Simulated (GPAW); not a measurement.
# Property calculation of SnNH$_{3}$F

SnNH$_{3}$F, multiplicity 2, computed with revPBE/real-space grid, UKS, scalar-relativistic datasets (GPAW 26.7.0).

Some settings of this run were made unusual or wrong on purpose. The geometry comes from this level: PBE0-D4/def2-TZVP.

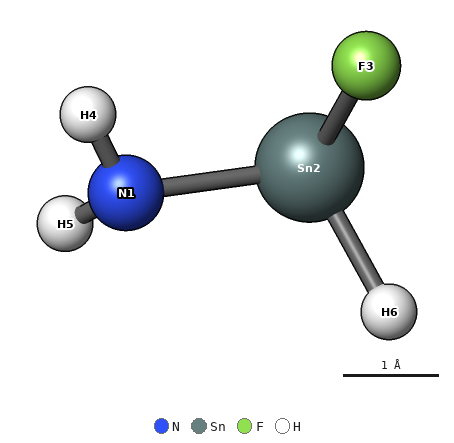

**Figure 1.** The structure (ball-and-stick view, seen at a tilt; atoms are numbered from 1 in the order of the input). Sticks mark near contacts. Bond lengths as drawn: F–Sn 1.94 Å, H–N 1.01 Å, H–Sn 1.75 Å and N–Sn 2.03 Å.

Input file (run_sp.py)
```python
import numpy as np
from ase.io import read
from ase.units import Debye
from gpaw import GPAW

atoms = read('run.xyz')
atoms.center(vacuum=4.5)
atoms.set_initial_magnetic_moments([1.0, 0.0, 0.0, 0.0, 0.0, 0.0])

dft = GPAW(mode='fd',
           h=0.4,
           xc='revPBE',
           occupations={'name': 'fermi-dirac', 'width': 0.0, 'fixmagmom': True},
           maxiter=82,
           txt='-')
atoms.calc = dft

energy = atoms.get_potential_energy()
print(f'Energy: {energy:.5f} eV')
forces = atoms.get_forces()
print('Forces (eV/Ang)')
for symbol, f in zip(atoms.symbols, forces):
    print(f'{symbol:2} {f[0]:9.4f} {f[1]:9.4f} {f[2]:9.4f}')
dipole = atoms.get_dipole_moment() / Debye
print(f'Dipole                  {np.linalg.norm(dipole):.3f} D')
```

File run.xyz
```
6

N     -0.572300     0.218600    -0.844500
Sn     0.196000    -0.531800     0.883000
F      2.076100    -0.368700     0.452600
H     -0.046400    -0.061900    -1.664800
H     -1.552900     0.032100    -1.016500
H     -0.058500     0.647800     2.143900
```

Run as:
```bash
python run_sp.py
```

Log
```
__  _  _
 | _ |_)|_||  |
 |__||  | ||/\| - 26.7.0

units:  Angstrom and eV
cores:  1
OpenMP: False

Versions:
  Python: 3.12.14
  ASE:    3.29.0
  Numpy:  2.5.5
  Scipy:  1.18.1
  Libxc:  7.0.0

Input parameters:
  mode=FD(),
  h=0.4,
  maxiter=82,
  occupations=Occupations(name='fermi-dirac', width=0.0, fixmagmom=True),
  xc=XC(name='revPBE')

Diagonalizing LCAO Hamiltonian
Converting LCAO to fd mode
       .------------------------------.
      /|                              |
     / |                              |
    /  |                              |
   /   |                              |
  /    |                              |
 *     |                              |
 |     |                              |
 |     |           H                  |
 |     |                              |
 |     |                              |
 |     |           Sn   F             |
 |     |          N                   |
 |     |       H   H                  |
 |     |                              |
 |     |                              |
 |     .------------------------------.
 |    /                              /
 |   /                              /
 |  /                              /
 | /                              /
 |/                              /
 *------------------------------*

Atoms  # Å, Bohr magnetons
|   | symbol |        x |        y |        z |    initial magnetic moments |
|---|--------|----------|----------|----------|-----------------------------|
| 0 |      N | 5.480600 | 5.250400 | 5.320300 | ( 0.0000,  0.0000,  1.0000) |
| 1 |     Sn | 6.248900 | 4.500000 | 7.047800 | ( 0.0000,  0.0000,  0.0000) |
| 2 |      F | 8.129000 | 4.663100 | 6.617400 | ( 0.0000,  0.0000,  0.0000) |
| 3 |      H | 6.006500 | 4.969900 | 4.500000 | ( 0.0000,  0.0000,  0.0000) |
| 4 |      H | 4.500000 | 5.063900 | 5.148300 | ( 0.0000,  0.0000,  0.0000) |
| 5 |      H | 5.994400 | 5.679600 | 8.308700 | ( 0.0000,  0.0000,  0.0000) |

Unit cell  # Å
| periodic |         x |         y |         z |   lengths |    angles |
|----------|-----------|-----------|-----------|-----------|-----------|
|       no | 12.629000 |  0.000000 |  0.000000 | 12.629000 | 90.000000 |
|       no |  0.000000 | 10.179600 |  0.000000 | 10.179600 | 90.000000 |
|       no |  0.000000 |  0.000000 | 12.808700 | 12.808700 | 90.000000 |

Number of symmetries: 1
Symmetry operations  # r_c * U_cc + t_c -> r_c
|   | kind |            matrix            |
|---|------|------------------------------|
| 0 |  E   |  1, 0, 0,  0, 1, 0,  0, 0, 1 |

BZ-sampling:
  Number of BZ points: 1
  Number of IBZ points: 1

  Monkhorst-Pack size: [1, 1, 1]
  Monkhorst-Pack shift: [0, 0, 0]

K-points  # in reciprocal-cell coordinates
|   |                                coordinates |     weight |
|---|--------------------------------------------|------------|
| 0 | (  0.00000000,   0.00000000,   0.00000000) | 1.00000000 |

Uniform wave function grid shape: (np.int64(31), np.int64(23), np.int64(31))
Spin-components: 2 (collinear spins)
Bands:           20
Projectors:      25
Spin-degeneracy: 1
Datatype:        float64

  Storage: CPU
  Wave functions: 7_072_960 bytes (7_072_960 per core)

Parallelization:
  kpt:    1
  domain: 1
  band:   1

Density:
  Valence electrons: 29.0
  Components: 2
  Grid points: [32 24 32]
  Charge: 0.0  # |e|

Potential:
  Grid points: [32 24 32]

species:
  N:
    name:    Nitrogen
    Z:       7.0
    valence: 5
    core:    2
    charge:  0.0  # [|e|]
    file:    N.revPBE.gz
    compensation charges:
      type: gauss
      rc: 0.18  # [Å]
      lmax: 2
    cutoffs:
      filter: 1.11  # [Å]
      core: 0.96  # [Å]
    projectors
    | kind |    occ | energy [eV] | rcut [Å] |
    |------|--------|-------------|----------|
    |   2s |  2.000 |     -18.619 |    0.603 |
    |   2p |  3.000 |      -7.035 |    0.529 |
    |    s |        |       8.592 |    0.603 |
    |    p |        |      20.177 |    0.529 |
    |    d |        |       0.000 |    0.577 |

    Using partial waves for N as LCAO basis

  Sn:
    name:    Tin
    Z:       50.0
    valence: 14
    core:    36
    charge:  0.0  # [|e|]
    file:    Sn.revPBE.gz
    compensation charges:
      type: gauss
      rc: 0.38  # [Å]
      lmax: 2
    cutoffs:
      filter: 2.23  # [Å]
      core: 2.35  # [Å]
    projectors
    | kind |    occ | energy [eV] | rcut [Å] |
    |------|--------|-------------|----------|
    |   5s |  2.000 |     -10.469 |    1.201 |
    |   5p |  2.000 |      -3.642 |    1.270 |
    |   4d | 10.000 |     -25.826 |    1.185 |
    |    s |        |      16.742 |    1.201 |
    |    p |        |      23.569 |    1.270 |
    |    d |        |       1.385 |    1.185 |

    Using partial waves for Sn as LCAO basis

  F:
    name:    Fluorine
    Z:       9.0
    valence: 7
    core:    2
    charge:  0.0  # [|e|]
    file:    F.revPBE.gz
    compensation charges:
      type: gauss
      rc: 0.20  # [Å]
      lmax: 2
    cutoffs:
      filter: 1.14  # [Å]
      core: 0.74  # [Å]
    projectors
    | kind |    occ | energy [eV] | rcut [Å] |
    |------|--------|-------------|----------|
    |   2s |  2.000 |     -29.933 |    0.635 |
    |   2p |  5.000 |     -11.043 |    0.635 |
    |    s |        |      -2.721 |    0.635 |
    |    p |        |      16.168 |    0.635 |
    |    d |        |       0.000 |    0.635 |

    Using partial waves for F as LCAO basis

  H:
    name:    Hydrogen
    Z:       1.0
    valence: 1
    core:    0
    charge:  0.0  # [|e|]
    file:    H.revPBE.gz
    compensation charges:
      type: gauss
      rc: 0.15  # [Å]
      lmax: 2
    cutoffs:
      filter: 0.85  # [Å]
      core: 0.53  # [Å]
    projectors
    | kind |    occ | energy [eV] | rcut [Å] |
    |------|--------|-------------|----------|
    |   1s |  1.000 |      -6.547 |    0.476 |
    |    s |        |      20.664 |    0.476 |
    |    p |        |       0.000 |    0.476 |

    Using partial waves for H as LCAO basis

Reference energy: -172254.041590  # eV

eigensolver:
  PPCG
  Converge bands: occupied
  niter=2

density mixing:
  MSR1-Mixer
  Pratt-step length: 0.05
  Maximum mixing coefficient: 0.75
  Old densities: 10
  SVD Regularization: 0.005
  Good broyden scale: 1.0
  Trust region scale: 1.0
  Backstep threshold: 4.0
  History deletion threshold: 6.0
  Fourier metric: weight=20.0, sigma=0.015

occupation numbers:
  Fixed magnetic moment: 1.000
  # Zero width

FastPoissonSolver using
    Stencil: 6*3+1=19 point O(h^6) finite-difference Laplacian
    FFT axes: []
    FST axes: [np.int64(1), np.int64(0), np.int64(2)]

xc functional:
  name: revPBE with 2 nearest neighbor stencil
interpolation: tri-quintic # 5. degree polynomial

Initialization done in: 0.753 s

convergence criteria:
- Maximum [total energy] change in last 3 cyles: 0.0005 eV / valence electron
- Maximum integral of absolute [dens]ity change: 0.0001 electrons / valence electron
- Maximum integral of absolute [eigenst]ate change: 4e-08 eV^2 / valence electron
maximum number of iterations: 82

SCF iterations
|iter     |     time |      energy | eigst |  dens |  magmom |
|---------|----------|-------------|-------|-------|---------|
|iter:   1| 00:00:01 |    1.080742 | +1.51 |       |  +1.0056|
|iter:   2| 00:00:02 |    2.960346 | +0.36 | -0.53 |  +1.0053|
|iter:   3| 00:00:02 |   13.547185 | +0.50 | -0.56 |  +1.0018|
|iter:   4| 00:00:03 |   17.309674 | +0.40 | -0.83 |  +1.0011|
|iter:   5| 00:00:04 |   17.313583 | -0.78 | -1.09 |  +1.0005|
|iter:   6| 00:00:04 |   17.277962 | -1.36 | -1.39 |  +1.0001|
|iter:   7| 00:00:05 |   17.271227 | -2.14 | -1.94 |  +1.0000|
|iter:   8| 00:00:05 |   17.268569c| -2.63 | -2.23 |  +1.0000|
|iter:   9| 00:00:06 |   17.269201c| -3.19 | -2.65 |  +1.0000|
|iter:  10| 00:00:06 |   17.269919c| -3.75 | -3.03 |  +1.0000|
|iter:  11| 00:00:07 |   17.270383c| -4.19 | -3.41 |  +1.0000|
|iter:  12| 00:00:08 |   17.270495c| -4.74 | -3.84 |  +1.0000|
|iter:  13| 00:00:08 |   17.270512c| -5.21 | -4.20c|  +1.0000|
|iter:  14| 00:00:09 |   17.270511c| -5.64 | -4.58c|  +1.0000|
|iter:  15| 00:00:09 |   17.270505c| -6.09 | -4.80c|  +1.0000|
|iter:  16| 00:00:10 |   17.270501c| -6.49 | -5.12c|  +1.0000|
|iter:  17| 00:00:11 |   17.270501c| -6.93 | -5.45c|  +1.0000|
|iter:  18| 00:00:11 |   17.270501c| -7.32 | -5.68c|  +1.0000|
|iter:  19| 00:00:12 |   17.270503c| -7.59c| -5.83c|  +1.0000|

Converged in 19 steps
SCF loop duration: 11.127 s (0.586 s/step)
Energy contributions relative to reference atoms: (reference = -172254.041590)

Energy contributions:
  Kinetic:         209.640705
  Coulomb:        -124.489080
  Zero:            -37.001579
  External:          0.000000
  Xc:              -30.879544
  Entropy:           0.000000
  Spinorbit:         0.000000
  ----------------------------
  Free energy:      17.270503
  Extrapolated:     17.270503

dipole moment: (1.123932, -0.166923, 0.035735)  # |e|*Ang

Total magnetic moment: (0.000000, 0.000000, 1.000000)

Local magnetic moments
|        x |        y |         z |
|----------|----------|-----------|
| 0.000000 | 0.000000 |  0.028695 |  # N    0
| 0.000000 | 0.000000 |  0.189775 |  # Sn   1
| 0.000000 | 0.000000 |  0.102492 |  # F    2
| 0.000000 | 0.000000 |  0.026719 |  # H    3
| 0.000000 | 0.000000 |  0.042156 |  # H    4
| 0.000000 | 0.000000 | -0.014064 |  # H    5

Fermi levels: -2.182, -2.974
Eigenvalues  # (at kpt = [0.000, 0.000, 0.000])
| band index |      eig [eV] | occ [0-1] |      eig [eV] | occ [0-1] |
|------------|---------------|-----------|---------------|-----------|
|          0 |       -44.067 |     1.000 |       -43.905 |     1.000 |
|        ... |               |           |               |           |
|          7 |       -16.425 |     1.000 |       -16.325 |     1.000 |
|          8 |       -15.405 |     1.000 |       -15.290 |     1.000 |
|          9 |       -12.634 |     1.000 |       -12.502 |     1.000 |
|         10 |        -9.753 |     1.000 |        -9.546 |     1.000 |
|         11 |        -9.455 |     1.000 |        -9.387 |     1.000 |
|         12 |        -6.653 |     1.000 |        -6.465 |     1.000 |
|         13 |        -5.422 |     1.000 |        -5.173 |     1.000 |
|         14 |        -3.448 |     1.000 |        -2.499 |     0.000 |
|         15 |        -1.865 |     0.000 |        -1.352 |     0.000 |
|         16 |        -1.059 |     0.000 |        -0.675 |     0.000 |
|         17 |        -0.735 |     0.000 |        -0.511 |     0.000 |
|         18 |         0.126 |     0.000 |         0.358 |     0.000 |
|         19 |         0.322 |     0.000 |         0.481 |     0.000 |

Gap: 0.635 eV
Transition (v -> c):
  (s=1, k=0, n=14, [0.00, 0.00, 0.00]) -> (s=0, k=0, n=15, [0.00, 0.00, 0.00])
No difference between direct/indirect transitions
vacuum-level: 0.000  # V
Energy: 17.27050 eV

Forces  # eV/Ang
|          x |          y |         z |
|------------|------------|-----------|
| -197.92859 | -418.92599 | 128.47140 |  # N    0
|  -19.14085 |   -9.69314 |  -1.68288 |  # Sn   1
|  143.21907 |    5.87802 |  92.73478 |  # F    2
|    7.85929 |   36.56460 | -11.41977 |  # H    3
|  -18.26157 |  -48.26863 | -67.32029 |  # H    4
|    1.59480 |  -83.15675 |  25.38487 |  # H    5

Force computation time: 0.022  # s
Forces (eV/Ang)
N  -197.9286 -418.9260  128.4714
Sn  -19.1409   -9.6931   -1.6829
F   143.2191    5.8780   92.7348
H     7.8593   36.5646  -11.4198
H   -18.2616  -48.2686  -67.3203
H     1.5948  -83.1568   25.3849
Dipole                  5.460 D
```

Outcome

```csv
quantity,value
outcome,converged
energy relative to the program's reference atoms,17.2705 eV
largest force,480.811 eV/Å
dipole moment,5.46 D
hardware,"1 thread of Intel Xeon @ 2.70GHz, 189 GiB of memory available, shared host"
wall time,13 s
peak memory,0.19 GiB
```

Diagnosis

Some settings of this run were drawn to be unusual or wrong (h set to 0.4 (from 0.16)). It converged; results that depend on the unusual settings are not reference values. On so coarse a grid the energy depends on the position of the molecule, which gives spurious forces.
